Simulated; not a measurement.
## InP: geometry relaxation (part 1 of 2)

The run: geometry relaxation of InP (F-43m, 2 atoms in the cell). Method and program: DFT, LDA, PAW with the program's default frozen-core files, scalar-relativistic, no spin polarisation.

The structure was built on a prototype by a generator; it need not be a known phase. It belongs to a series of runs on one base structure; here: bulk cell relaxed. Figures and captions count atoms from 1; the log counts them from 0 in places.

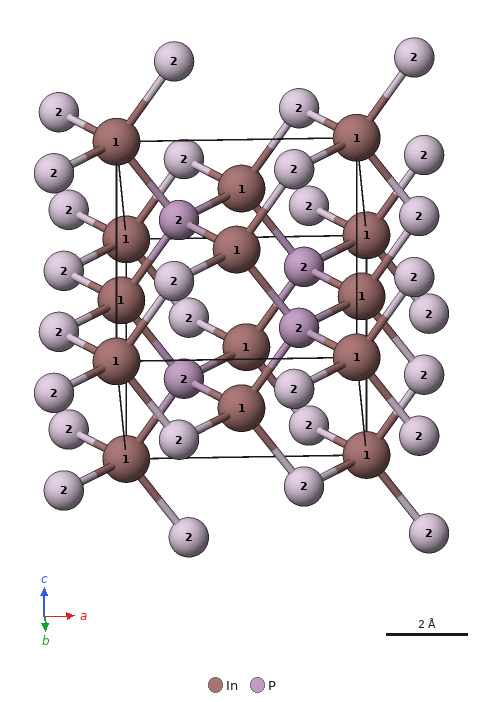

Fig. 1: The structure as given in the input (ball-and-stick view of the cell 4 times as large as that of the calculation, set on its symmetry axes, seen at an oblique angle; neighbours outside the cell are drawn fainter; atoms are numbered from 1 in the order of the input). An atom can appear more than once, as a periodic image.

### Input file
```yaml
crystal:
  lattice:
    - [0.0, 2.9685087443, 2.9685087443]
    - [2.9685087443, 0.0, 2.9685087443]
    - [2.9685087443, 2.9685087443, 0.0]
  atoms:
    - { symbol: In, position: [0.0, 0.0, 0.0] }
    - { symbol: P, position: [0.25, 0.25, 0.25] }
kpoints:
  mp_grid: { grid: [10, 10, 10] }
scf:
  occupations: { method: fermi_dirac, width: 0.02 }
hamiltonian:
  xc: lda
  pseudopotentials: { kind: paw }
output:
  forces: true
  stress: true
  write_density: true
  write_potential: true
  elf: true
  volumetric_format: npy
relax:
  f_tol: 0.005
  max_steps: 40
  cell: {}
```

Machine: 2 threads of Arm Neoverse V2, 128 GiB of memory available, shared host.

Launch command:
```bash
dft run input.yaml --threads 2 --pin off --max-ram 4096MiB --backend cpu --events-out ev --progress --plain --runs-dir out
```

### The program's output
```
Engine: dft, aarch64-unknown-linux-gnu
Pseudopotentials: kind: paw
Pseudopotential: In, paw, valence charge 13, recommended cutoff 420 eV (normal), In.paw
Pseudopotential: P, paw, valence charge 5, recommended cutoff 420 eV (normal), P.paw
Functional definition: SPW92
  exchange = slater_x
  correlation = pw_c
Crystal: 2 atoms, lattice volume = 52.317 Å³
Basis set: ecut = 420 eV, 965 PW (Γ)
Bands: 13, of which v1, the nominal top of the filled ones, is band 9 counted from 1 (8 counted from 0)
Symmetry: 24 space group operations
Space group: F-43m (ITA 216), of the structure as read, at distance tolerance 3.7e-5 Å
k-points: 47 of 1000 (time reversal used)
Non-local potential: In, projectors of the file, l = 0: 2, l = 1: 2, l = 2: 2, l = 3: 2
Non-local potential: P, projectors of the file, l = 0: 2, l = 1: 2, l = 2: 2
PAW form: soft (Blöchl's): semilocal exchange-correlation on the pseudo side does not see the compensation charge
PAW frozen core: In, regenerated for the run's functional, and the local potential with it (the file was generated under x = pbe(κ = 0.804, μ = 0.2195149727645171), c = pbe(β = 0.06672455060314922))
PAW frozen core: P, regenerated for the run's functional, and the local potential with it (the file was generated under x = pbe(κ = 0.804, μ = 0.2195149727645171), c = pbe(β = 0.06672455060314922))
PAW one-centre angular grid: In, 590 points (default); XC on 64 Gauss nodes
PAW one-centre angular grid: P, 110 points (default); XC on 64 Gauss nodes
Initial density: superposition of atomic densities (neutral atoms: chi_scale 0, normalization atom), corrected by the library's trained network
Initial wavefunctions: pseudopotential atomic-orbital guess
Functional: x = slater, c = lda
SCF iter   1: F=—  HF=-6183.533760 eV  |F-HF|=—  |Δ(HF+E_count)|=         —  Δρ=8.11e-3  dr2=3.91e-2  ethr=1.77e-3  ⟨swp⟩=6.2  Hψ=4125  notcnv=0
preconditioner: auto → none  [insulator: Δε(μ)=0.206 eV  Ē_g=14.418 eV  σ=0.020 eV  W_gap=0.99  n_scr=14 (ndim 8)  ℏωp=21.8 eV  f_vac=0.027  D(μ)=0.00/eV (n_scr^D=0)  ε∞_Penn≈3.3]
SCF iter   2: F=—  HF=-6183.520449 eV  |F-HF|=—  |Δ(HF+E_count)|=   1.33e-2  Δρ=2.86e-3  dr2=2.61e-3  ethr=2.17e-4  ⟨swp⟩=3.1  Hψ=1360  notcnv=0
SCF iter   3: F=—  HF=-6183.519741 eV  |F-HF|=—  |Δ(HF+E_count)|=   7.08e-4  Δρ=9.39e-4  dr2=4.43e-4  ethr=1.45e-5  ⟨swp⟩=2.3  Hψ=1233  notcnv=0
SCF iter   4: F=—  HF=-6183.519640 eV  |F-HF|=—  |Δ(HF+E_count)|=   1.01e-4  Δρ=2.86e-4  dr2=2.68e-5  ethr=2.46e-6  ⟨swp⟩=2.5  Hψ=860  notcnv=0
SCF iter   5: F=—  HF=-6183.519636 eV  |F-HF|=—  |Δ(HF+E_count)|=   4.80e-6  Δρ=1.97e-5  dr2=2.30e-7  ethr=1.49e-7  ⟨swp⟩=2.4  Hψ=835  notcnv=0
SCF iter   6: F=-6183.519636 eV  HF=-6183.519636 eV  |F-HF|=8.73e-9  |Δ(HF+E_count)|=   3.10e-8  Δρ=4.82e-6  dr2=1.29e-8  ethr=5.56e-10  ⟨swp⟩=9.4  Hψ=3663  notcnv=0
SCF 1 converged in 6 iterations: F = -6183.519636 eV  dr2 = 1.29e-8
  greatest PAW one-centre occupation: 0.982 electrons in one spin orbital (limit 2), on the In atom at site 0 (counted from 0), in its partial waves of l = 2
relax step   1: F+E_penalty+E_count = -6183.51963554 eV  Δ(F+E_penalty+E_count) = +0.000e0 eV  max|allowed force component| = 2.128e-16 eV/Å  Δτ_max = 0.0000 Å  P = -3.510 GPa  Ω = 52.317 Å³  (6 SCF iters, dr2 threshold 1.00e-7 eV, accepted)
Crystal: 2 atoms, lattice volume = 48.882 Å³
Basis set: ecut = 420 eV, 941 PW (Γ)
Initial density: handed on by an earlier stage of this run
Initial wavefunctions: those handed on with the density
iter 1 solved again at ethr=5.66e-5 eV; its pass at ethr=3.10e-3 eV (dr2=1.02e-2 eV) is discarded
SCF iter   1: F=—  HF=-6183.555091 eV  |F-HF|=—  |Δ(HF+E_count)|=         —  Δρ=3.32e-3  dr2=1.01e-2  ethr=5.66e-5  ⟨swp⟩=2.0  Hψ=4876  notcnv=0
preconditioner: auto → none  [insulator: Δε(μ)=0.673 eV  Ē_g=14.711 eV  σ=0.020 eV  W_gap=1.00  n_scr=14 (ndim 8)  ℏωp=22.5 eV  f_vac=0.001  D(μ)=0.00/eV (n_scr^D=0)  ε∞_Penn≈3.3]
SCF iter   2: F=—  HF=-6183.551943 eV  |F-HF|=—  |Δ(HF+E_count)|=   3.15e-3  Δρ=1.18e-3  dr2=7.16e-4  ethr=5.62e-5  ⟨swp⟩=2.6  Hψ=1031  notcnv=0
SCF iter   3: F=—  HF=-6183.551786 eV  |F-HF|=—  |Δ(HF+E_count)|=   1.58e-4  Δρ=4.85e-4  dr2=1.01e-4  ethr=3.98e-6  ⟨swp⟩=3.0  Hψ=1113  notcnv=0
SCF iter   4: F=—  HF=-6183.551782 eV  |F-HF|=—  |Δ(HF+E_count)|=   3.76e-6  Δρ=1.71e-4  dr2=1.16e-5  ethr=5.63e-7  ⟨swp⟩=2.0  Hψ=776  notcnv=0
SCF iter   5: F=—  HF=-6183.551781 eV  |F-HF|=—  |Δ(HF+E_count)|=   1.43e-6  Δρ=2.82e-5  dr2=2.41e-7  ethr=6.46e-8  ⟨swp⟩=2.3  Hψ=1044  notcnv=0
SCF iter   6: F=-6183.551781 eV  HF=-6183.551781 eV  |F-HF|=7.22e-10  |Δ(HF+E_count)|=   4.29e-8  Δρ=2.01e-6  dr2=2.68e-9  ethr=1.11e-9  ⟨swp⟩=9.0  Hψ=3425  notcnv=0
SCF 2 converged in 6 iterations: F = -6183.551781 eV  dr2 = 2.68e-9
relax step   2: F+E_penalty+E_count = -6183.55178064 eV  Δ(F+E_penalty+E_count) = -3.215e-2 eV  max|allowed force component| = 3.123e-17 eV/Å  Δτ_max = 0.0000 Å  P = +0.865 GPa  Ω = 48.882 Å³  energy of the carried Pulay correction = +7.327e-4 eV  (6 SCF iters, dr2 threshold 2.00e-7 eV, accepted)
Crystal: 2 atoms, lattice volume = 49.525 Å³
iter 1 solved again at ethr=2.15e-6 eV; its pass at ethr=3.10e-3 eV (dr2=3.87e-4 eV) is discarded
SCF iter   1: F=—  HF=-6183.553309 eV  |F-HF|=—  |Δ(HF+E_count)|=         —  Δρ=6.66e-4  dr2=4.19e-4  ethr=2.15e-6  ⟨swp⟩=2.6  Hψ=4610  notcnv=0
preconditioner: auto → none  [insulator: Δε(μ)=0.563 eV  Ē_g=14.677 eV  σ=0.020 eV  W_gap=1.00  n_scr=14 (ndim 8)  ℏωp=22.4 eV  f_vac=0.009  D(μ)=0.00/eV (n_scr^D=0)  ε∞_Penn≈3.3]
SCF iter   2: F=—  HF=-6183.553181 eV  |F-HF|=—  |Δ(HF+E_count)|=   1.28e-4  Δρ=2.32e-4  dr2=2.89e-5  ethr=2.15e-6  ⟨swp⟩=2.0  Hψ=787  notcnv=0
SCF iter   3: F=—  HF=-6183.553174 eV  |F-HF|=—  |Δ(HF+E_count)|=   7.18e-6  Δρ=9.76e-5  dr2=4.07e-6  ethr=1.60e-7  ⟨swp⟩=2.3  Hψ=780  notcnv=0
SCF iter   4: F=—  HF=-6183.553173 eV  |F-HF|=—  |Δ(HF+E_count)|=   7.45e-8  Δρ=2.34e-5  dr2=2.36e-7  ethr=2.26e-8  ⟨swp⟩=1.3  Hψ=645  notcnv=0
SCF iter   5: F=-6183.553173 eV  HF=-6183.553173 eV  |F-HF|=9.17e-10  |Δ(HF+E_count)|=   2.32e-8  Δρ=2.65e-6  dr2=2.27e-9  ethr=1.11e-9  ⟨swp⟩=9.2  Hψ=3640  notcnv=0
SCF 3 converged in 5 iterations: F = -6183.553173 eV  dr2 = 2.27e-9
relax step   3: F+E_penalty+E_count = -6183.55317350 eV  Δ(F+E_penalty+E_count) = -1.393e-3 eV  max|allowed force component| = 9.483e-17 eV/Å  Δτ_max = 0.0000 Å  P = -0.089 GPa  Ω = 49.525 Å³  energy of the carried Pulay correction = +5.917e-4 eV  (5 SCF iters, dr2 threshold 2.00e-7 eV, accepted)
Crystal: 2 atoms, lattice volume = 49.464 Å³
iter 1 solved again at ethr=1.93e-8 eV; its pass at ethr=3.10e-3 eV (dr2=3.47e-6 eV) is discarded
SCF iter   1: F=—  HF=-6183.553205 eV  |F-HF|=—  |Δ(HF+E_count)|=         —  Δρ=6.21e-5  dr2=3.63e-6  ethr=1.93e-8  ⟨swp⟩=3.0  Hψ=4378  notcnv=0
preconditioner: auto → none  [insulator: Δε(μ)=0.577 eV  Ē_g=14.678 eV  σ=0.020 eV  W_gap=1.00  n_scr=14 (ndim 8)  ℏωp=22.4 eV  f_vac=0.007  D(μ)=0.00/eV (n_scr^D=0)  ε∞_Penn≈3.3]
SCF iter   2: F=—  HF=-6183.553204 eV  |F-HF|=—  |Δ(HF+E_count)|=   1.13e-6  Δρ=2.17e-5  dr2=2.60e-7  ethr=1.93e-8  ⟨swp⟩=2.0  Hψ=788  notcnv=0
SCF iter   3: F=—  HF=-6183.553204 eV  |F-HF|=—  |Δ(HF+E_count)|=   6.54e-8  Δρ=8.80e-6  dr2=3.45e-8  ethr=1.11e-10  ⟨swp⟩=9.5  Hψ=3627  notcnv=0
SCF iter   4: F=-6183.553204 eV  HF=-6183.553204 eV  |F-HF|=9.92e-10  |Δ(HF+E_count)|=   2.73e-9  Δρ=2.82e-6  dr2=3.15e-9  ethr=1.11e-10  ⟨swp⟩=8.0  Hψ=3189  notcnv=0
SCF 4 converged in 4 iterations: F = -6183.553204 eV  dr2 = 3.15e-9
relax step   4: F+E_penalty+E_count = -6183.55320411 eV  Δ(F+E_penalty+E_count) = -3.061e-5 eV  max|allowed force component| = 6.708e-17 eV/Å  Δτ_max = 0.0000 Å  P = -0.002 GPa  Ω = 49.464 Å³  energy of the carried Pulay correction = +6.050e-4 eV  (4 SCF iters, dr2 threshold 2.00e-8 eV, accepted)
Initial wavefunctions: pseudopotential atomic-orbital guess (no wavefunctions were taken with the density)
iter 1 solved again at ethr=9.40e-7 eV; its pass at ethr=3.10e-3 eV (dr2=1.69e-4 eV) is discarded
SCF iter   1: F=—  HF=-6183.552653 eV  |F-HF|=—  |Δ(HF+E_count)|=         —  Δρ=6.25e-5  dr2=2.85e-7  ethr=9.40e-7  ⟨swp⟩=3.4  Hψ=5915  notcnv=0
eigensolver tolerance schedule: the retry pair's looser diagonalisation over-reported the residual by 591.97 of it (diagonalisation noise at 0.22 of the residual, at the tolerance the schedule requests for it); recorded, not acted on — ethr = c·dr2/N_el stays at c = 1.0e-1
preconditioner: auto → none  [insulator: Δε(μ)=0.577 eV  Ē_g=14.679 eV  σ=0.020 eV  W_gap=1.00  n_scr=14 (ndim 8)  ℏωp=22.4 eV  f_vac=0.007  D(μ)=0.00/eV (n_scr^D=0)  ε∞_Penn≈3.3]
SCF iter   2: F=—  HF=-6183.552652 eV  |F-HF|=—  |Δ(HF+E_count)|=   6.62e-8  Δρ=2.95e-5  dr2=6.51e-8  ethr=1.59e-9  ⟨swp⟩=2.5  Hψ=1052  notcnv=0
SCF iter   3: F=—  HF=-6183.552653 eV  |F-HF|=—  |Δ(HF+E_count)|=   4.23e-8  Δρ=6.02e-6  dr2=9.17e-9  ethr=3.61e-10  ⟨swp⟩=2.8  Hψ=971  notcnv=0
SCF iter   4: F=—  HF=-6183.552653 eV  |F-HF|=—  |Δ(HF+E_count)|=   1.43e-9  Δρ=1.06e-6  dr2=5.19e-10  ethr=5.09e-11  ⟨swp⟩=2.0  Hψ=1043  notcnv=0
SCF iter   5: F=-6183.552653 eV  HF=-6183.552653 eV  |F-HF|=9.09e-13  |Δ(HF+E_count)|=  1.16e-10  Δρ=2.92e-7  dr2=1.11e-11  ethr=1.00e-12  ⟨swp⟩=6.0  Hψ=3748  notcnv=0
SCF 5 converged in 5 iterations: F = -6183.552653 eV  dr2 = 1.11e-11
relax step   5: F+E_penalty+E_count = -6183.55265253 eV  Δ(F+E_penalty+E_count) = +5.516e-4 eV  max|allowed force component| = 9.946e-17 eV/Å  Δτ_max = 0.0000 Å  P = -0.008 GPa  Ω = 49.464 Å³  stress off target by 7.62e-3 GPa  SCF on the basis re-selected at this cell (its energy is not comparable with the rows above)  (5 SCF iters)
```

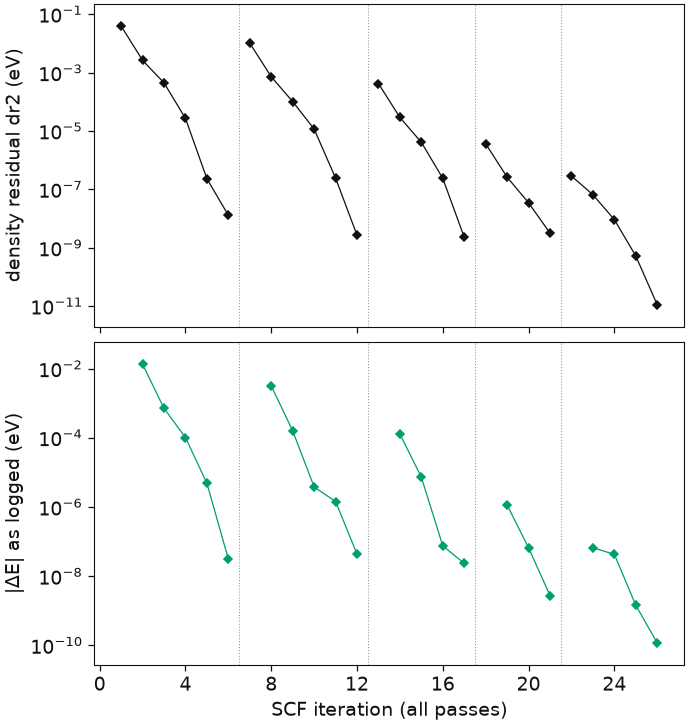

Fig. 2: Convergence of the self-consistent field: density residual dr2 and size of the energy change against the SCF iteration. The dotted lines part the SCF passes of the relaxation: geometry steps, rejected trials and re-solves on a re-selected basis. The 5 passes take 4 to 6 iterations each, 26 in all.

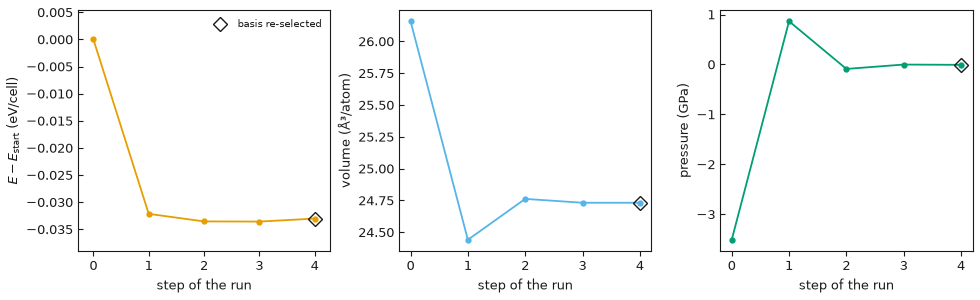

Fig. 3: Progress of the relaxation, step by step (the first geometry is step 0 here and step 1 in the log).

The run behind this (2 atoms in its input) took 8.1 s on 2 threads of Arm Neoverse V2. The machine was shared with other jobs. The program was a development build.
